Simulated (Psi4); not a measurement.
**Run report: C₂H₅FOSi, single-point calculation**

- system: C₂H₅FOSi, SMILES FC1CO[SiH2]1
- method: HF/aug-cc-pVDZ, RHF (Psi4 1.11)

The geometry comes from this level: PBE0-D4/def2-TZVP.

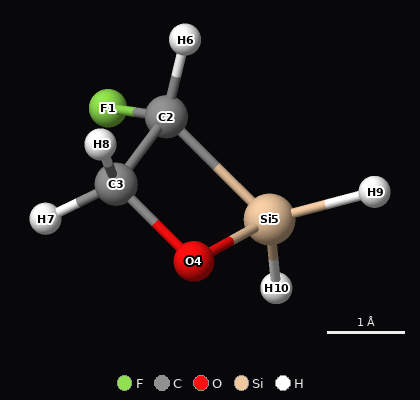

*The structure as given in the input (ball-and-stick view, seen at a tilt; atoms are numbered from 1 in the order of the input).*

### The input (calc.dat)
```
memory 1.6 GB

molecule m {
  0 1
  F     -3.44005744    -0.61945222    -1.53237891
  C     -1.65558906    -0.15703624     0.31539529
  C      0.54934338    -2.05942353     0.28969501
  O      2.70211939    -0.40893673    -0.02248774
  Si     0.96432724     2.19605073    -0.39079536
  H     -2.62766418    -0.04497548     2.13123312
  H      0.37284296    -3.35124031    -1.31430452
  H      0.75740223    -3.14658297     2.03334531
  H      1.55108720     4.21163261     1.47474227
  H      0.98303553     3.28302120    -2.97877529
  units bohr
  symmetry c1
}

set {
  puream true
  scf_type df
}

energy("hf/aug-cc-pVDZ")
```

Launched with:
```bash
psi4 -n 1 calc.dat calc.out
```

### The program's output
```
Psi4 1.11 release

   => Loading Basis Set <=

    Name: AUG-CC-PVDZ
    Role: ORBITAL
    Keyword: BASIS

         ---------------------------------------------------------
                                   SCF
                              RHF Reference
                        1 Threads,   1525 MiB Core
         ---------------------------------------------------------

  ==> Geometry <==

    Molecular point group: c1
    Full point group: C1

    Geometry (in Bohr), charge = 0, multiplicity = 1:

       Center              X                  Y                   Z               Mass
    ------------   -----------------  -----------------  -----------------  -----------------
         F           -3.359775952517    -0.809552696163    -1.186894138174    18.998403162730
         C           -1.575307572517    -0.347136716163     0.660880061826    12.000000000000
         C            0.629624867483    -2.249524006163     0.635179781826    12.000000000000
         O            2.782400877483    -0.599037206163     0.322997031826    15.994914619570
         SI           1.044608727483     2.005950253837    -0.045310588174    27.976926534650
         H           -2.547382692517    -0.235075956163     2.476717891826     1.007825032230
         H            0.453124447483    -3.541340786163    -0.968819748174     1.007825032230
         H            0.837683717483    -3.336683446163     2.378830081826     1.007825032230
         H            1.631368687483     4.021532133837     1.820227041826     1.007825032230
         H            1.063317017483     3.092920723837    -2.633290518174     1.007825032230

  Running in c1 symmetry.

  Rotational constants: A =      0.22962  B =      0.12080  C =      0.08882 [cm^-1]
  Rotational constants: A =   6883.90130  B =   3621.63066  C =   2662.63020 [MHz]
  Nuclear repulsion =  240.117748389732100

  Charge       = 0
  Multiplicity = 1
  Electrons    = 48
  Nalpha       = 24
  Nbeta        = 24

  ==> Algorithm <==

  SCF Algorithm Type is DF.
  DIIS enabled.
  MOM disabled.
  Fractional occupation disabled.
  Guess Type is SAD.
  Energy threshold   = 1.00e-06
  Density threshold  = 1.00e-06
  Integral threshold = 1.00e-12

  ==> Primary Basis <==

  Basis Set: AUG-CC-PVDZ
    Blend: AUG-CC-PVDZ
    Number of shells: 72
    Number of basis functions: 164
    Number of Cartesian functions: 174
    Spherical Harmonics?: true
    Max angular momentum: 2

   => Loading Basis Set <=

    Name: (AUG-CC-PVDZ AUX)
    Role: JKFIT
    Keyword: DF_BASIS_SCF

  ==> Integral Setup <==

  DFHelper Memory: AOs need 0.134 GiB; user supplied 1.118 GiB.
  SCF_SUBTYPE=INCORE selected. In-core MEM_DF algorithm will be used.
  Using in-core AOs.

  ==> MemDFJK: Density-Fitted J/K Matrices <==

    J tasked:                   Yes
    K tasked:                   Yes
    wK tasked:                   No
    Memory [MiB]:              1144
    Algorithm:                 Core
    Schwarz Cutoff:           1E-12
    Mask sparsity (%):       0.0446
    Fitting Condition:        1E-10

   => Auxiliary Basis Set <=

  Basis Set: (AUG-CC-PVDZ AUX)
    Blend: AUG-CC-PVDZ-JKFIT
    Number of shells: 212
    Number of basis functions: 632
    Number of Cartesian functions: 729
    Spherical Harmonics?: true
    Max angular momentum: 3

  Minimum eigenvalue in the overlap matrix is 8.8288621777E-05.
  Reciprocal condition number of the overlap matrix is 7.2731917855E-06.
    Using symmetric orthogonalization.

  ==> Pre-Iterations <==

  SCF Guess: Superposition of Atomic Densities via on-the-fly atomic UHF (no occupation information).

   -------------------------
    Irrep   Nso     Nmo
   -------------------------
     A        164     164
   -------------------------
    Total     164     164
   -------------------------

  ==> Iterations <==

                           Total Energy        Delta E     RMS |[F,P]|

   @DF-RHF iter SAD:  -541.32810741296692   -5.41328e+02   0.00000e+00
   @DF-RHF iter   1:  -541.77002732611993   -4.41920e-01   2.91226e-03 DIIS/ADIIS
   @DF-RHF iter   2:  -541.86464233092579   -9.46150e-02   1.73641e-03 DIIS/ADIIS
   @DF-RHF iter   3:  -541.89558447338993   -3.09421e-02   3.19937e-04 DIIS/ADIIS
   @DF-RHF iter   4:  -541.89747627704162   -1.89180e-03   9.40903e-05 DIIS
   @DF-RHF iter   5:  -541.89762399937956   -1.47722e-04   1.84563e-05 DIIS
   @DF-RHF iter   6:  -541.89763311149204   -9.11211e-06   4.79002e-06 DIIS
   @DF-RHF iter   7:  -541.89763400691015   -8.95418e-07   1.73849e-06 DIIS
   @DF-RHF iter   8:  -541.89763408846648   -8.15563e-08   7.47462e-07 DIIS
  Energy and wave function converged.

  ==> Post-Iterations <==

    Orbital Energies [Eh]
    ---------------------

    Doubly Occupied:

       1A    -68.826083     2A    -26.301294     3A    -20.565066
       4A    -11.312280     5A    -11.304058     6A     -6.169873
       7A     -4.276753     8A     -4.275836     9A     -4.275476
      10A     -1.603964    11A     -1.367740    12A     -1.009283
      13A     -0.867175    14A     -0.746531    15A     -0.715554
      16A     -0.683356    17A     -0.655451    18A     -0.633530
      19A     -0.598486    20A     -0.574433    21A     -0.516195
      22A     -0.482250    23A     -0.443291    24A     -0.424663

    Virtual:

      25A      0.034744    26A      0.044342    27A      0.046762
      28A      0.053112    29A      0.065708    30A      0.074553
      31A      0.080463    32A      0.105686    33A      0.111731
      34A      0.113988    35A      0.126556    36A      0.140102
      37A      0.149328    38A      0.157754    39A      0.165617
      40A      0.178410    41A      0.181466    42A      0.198342
      43A      0.206984    44A      0.231633    45A      0.233913
      46A      0.263545    47A      0.280031    48A      0.287566
      49A      0.304466    50A      0.316886    51A      0.320757
      52A      0.332779    53A      0.339310    54A      0.363926
      55A      0.371131    56A      0.377726    57A      0.381915
      58A      0.391496    59A      0.405789    60A      0.418235
      61A      0.425625    62A      0.436534    63A      0.448129
      64A      0.460954    65A      0.473515    66A      0.494456
      67A      0.502493    68A      0.507788    69A      0.531376
      70A      0.545455    71A      0.551450    72A      0.573216
      73A      0.591067    74A      0.592465    75A      0.611742
      76A      0.620304    77A      0.635507    78A      0.649546
      79A      0.662408    80A      0.669895    81A      0.671409
      82A      0.692511    83A      0.709220    84A      0.741493
      85A      0.744757    86A      0.761471    87A      0.763720
      88A      0.814393    89A      0.835029    90A      0.848053
      91A      0.867293    92A      0.882946    93A      0.914009
      94A      0.931086    95A      0.985115    96A      1.000866
      97A      1.014654    98A      1.057955    99A      1.080775
     100A      1.112356   101A      1.118019   102A      1.143038
     103A      1.197885   104A      1.240920   105A      1.302479
     106A      1.329501   107A      1.400242   108A      1.407540
     109A      1.415512   110A      1.453934   111A      1.476601
     112A      1.504776   113A      1.528763   114A      1.569620
     115A      1.615255   116A      1.637628   117A      1.676648
     118A      1.697012   119A      1.757205   120A      1.796438
     121A      1.818563   122A      1.841428   123A      1.880037
     124A      1.895608   125A      1.915874   126A      1.935804
     127A      1.956976   128A      1.970160   129A      2.021659
     130A      2.060748   131A      2.088123   132A      2.109411
     133A      2.146222   134A      2.177597   135A      2.207412
     136A      2.243516   137A      2.281117   138A      2.294200
     139A      2.325682   140A      2.361759   141A      2.406114
     142A      2.436808   143A      2.477793   144A      2.499973
     145A      2.549922   146A      2.579068   147A      2.736415
     148A      2.853933   149A      2.879189   150A      2.922834
     151A      2.957361   152A      3.049559   153A      3.460650
     154A      3.741322   155A      3.787886   156A      3.816807
     157A      3.872480   158A      3.925463   159A      3.950972
     160A      5.022917   161A      5.029694   162A      5.109450
     163A      5.132752   164A      5.156519

    Final Occupation by Irrep:
              A
    DOCC [    24 ]
    NA   [    24 ]
    NB   [    24 ]

  @DF-RHF Final Energy:  -541.89763408846648

   => Energetics <=

    Nuclear Repulsion Energy =            240.1177483897320997
    One-Electron Energy =               -1226.7734982908946222
    Two-Electron Energy =                 444.7581158126960759
    Total Energy =                       -541.8976340884664751

Computation Completed

Properties will be evaluated at   0.000000,   0.000000,   0.000000 [a0]

Properties computed using the SCF density matrix

 Multipole Moments:

 ------------------------------------------------------------------------------------
     Multipole            Electronic (a.u.)      Nuclear  (a.u.)        Total (a.u.)
 ------------------------------------------------------------------------------------

 L = 1.  Multiply by 2.5417464519 to convert [e a0] to [Debye]
 Dipole X            :         -2.5076816            2.4097606           -0.0979210
 Dipole Y            :         -0.2060811            0.4264200            0.2203389
 Dipole Z            :         -1.6180554            2.1176046            0.4995492
 Magnitude           :                                                    0.5546956

 ------------------------------------------------------------------------------------

	total time  =          6 seconds =       0.10 minutes

    Psi4 run time: 0:00:06.31
```

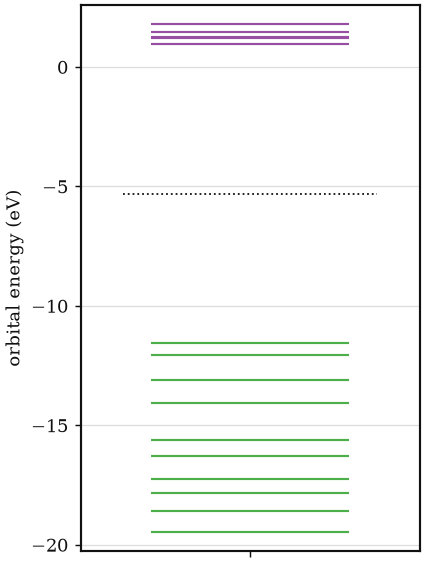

*Orbital energies near the frontier; the dotted line parts filled from empty levels, and levels within 0.02 eV of each other stand side by side.*

Highest filled −11.56 eV, lowest empty 0.95 eV, 12.51 eV apart.

### Summary

- outcome: converged
- total energy: −541.897634 hartree
- basis functions: 164
- HOMO: −11.56 eV
- LUMO: 0.95 eV
- dipole moment: 1.41 D
- hardware: 1 thread of Intel Xeon @ 2.50GHz (Skylake/Cascade Lake), 189 GiB of memory available, shared host
- wall time: 9 s
- peak memory: 0.38 GiB
